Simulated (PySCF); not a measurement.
**SiH3S (SMILES [SiH2]S): UPBE0/STO-3G**

What is the vertical ionisation energy of SiH3S at UPBE0/STO-3G? 

The results are computed with PySCF 2.14.0.

6 further runs of the same task are left out: 6 set aside as unsound or not needed.

### Step 1. Starting point

The species is SiH3S (5 atoms), meant as a doublet with charge 0. As SMILES, `[SiH2]S`. The coordinates come from a PBE0-D4/def2-TZVP relaxation. This is one conformer, not always the lowest.

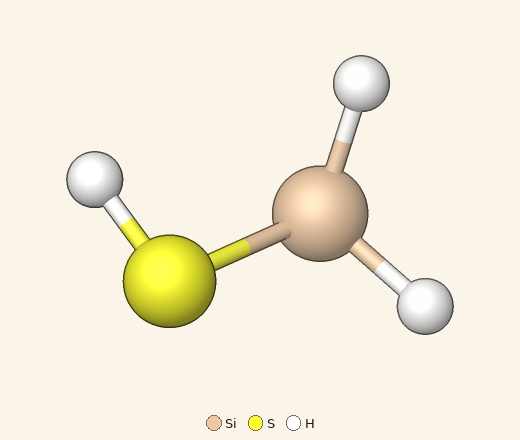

Viewed from a chosen angle; silicon light orange, sulfur yellow, hydrogen white.

### Step 2. A single-point energy at UPBE0/STO-3G

calc.py reads:

```python
# [SiH2]S
from pyscf import gto, dft

mol = gto.M(
    atom='''
Si    -0.096300    -0.694000    -0.309300
S      0.273100     1.406000    -0.294500
H     -0.094500    -1.256800     1.073000
H     -1.440300    -0.843200    -0.929900
H      1.407800     1.314300     0.419300
''',
    spin=1,
    basis='sto-3g',
    verbose=4,
    charge=0,
    max_memory=1860,
)

ks = dft.UKS(mol, xc='pbe0')
ks.grids.level = 5
ks.conv_tol = 1e-10
ks.kernel()
if not ks.converged:
    ks = ks.newton().run(ks.mo_coeff, ks.mo_occ)

energy = ks.e_tot
print('E = %.10f Eh' % energy)
```

Run with:

```
OMP_NUM_THREADS=1 python calc.py
```

Output:

```text
PySCF version 2.14.0

[... 53 lines left out ...]
WARN: HOMO -0.120319083325606 >= LUMO -0.120319083325605
[... 42 lines left out ...]
converged SCF energy = -681.409352925474  <S^2> = 0.75125359  2S+1 = 2.0012532
E = -681.4093529255 Eh
```

It took 4.2 s on 1 thread of Arm Neoverse V2, shared host; peak memory 0.21 GiB.

### Step 3. The singlet cation

geometry.xyz reads:

```xyz
5

Si    -0.096300    -0.694000    -0.309300
S      0.273100     1.406000    -0.294500
H     -0.094500    -1.256800     1.073000
H     -1.440300    -0.843200    -0.929900
H      1.407800     1.314300     0.419300
```

input.py reads:

```python
from pyscf import gto, dft

molecule = gto.M(
    atom='geometry.xyz',
    basis='sto-3g',
    spin=0,
    verbose=4,
    max_memory=1860,
    charge=1,
)

myscf = dft.RKS(molecule)
myscf.xc = 'pbe0'
myscf.conv_tol = 1e-10
myscf.grids.level = 5
myscf.kernel()
if not myscf.converged:
    myscf = myscf.newton().run(myscf.mo_coeff, myscf.mo_occ)

e_tot = myscf.e_tot
print(f'total energy: {e_tot:.8f} hartree')
```

Run with:

```
OMP_NUM_THREADS=1 python input.py
```

Output:

```text
PySCF version 2.14.0

[... 72 lines left out ...]
converged SCF energy = -681.205586941212
total energy: -681.20558694 hartree
```

Run time: 2.6 s. Hardware: 1 thread of Arm Neoverse V2, shared host; peak memory 0.21 GiB.

### Step 4. Outcome

Level: UPBE0/STO-3G.

| quantity | value |
| --- | --- |
| doublet SiH3S: total energy | -681.40935 Eh |
| doublet SiH3S: dipole moment | 1.08 D |
| doublet SiH3S: HOMO energy (highest over α and β) | -2.56 eV |
| doublet SiH3S: LUMO energy (lowest over α and β) | 1.27 eV |
| doublet SiH3S: ⟨S²⟩ | 0.751 |
| singlet cation: total energy | -681.20559 Eh |
| singlet cation: HOMO energy | -12.43 eV |
| singlet cation: LUMO energy | -8.36 eV |
| singlet cation: HOMO–LUMO gap | 4.07 eV |
| vertical ionisation energy (to the singlet cation) | 5.545 eV |

Removing an electron at fixed nuclei costs 5.54 eV (535 kJ/mol). Only the singlet of the ionised species was computed; a triplet could lie lower. In a minimal basis such a difference can be off by several eV, whatever the method. Mulliken charges (singlet cation) run from +0.01 on H4 to +0.64 on Si1; they depend strongly on the basis.
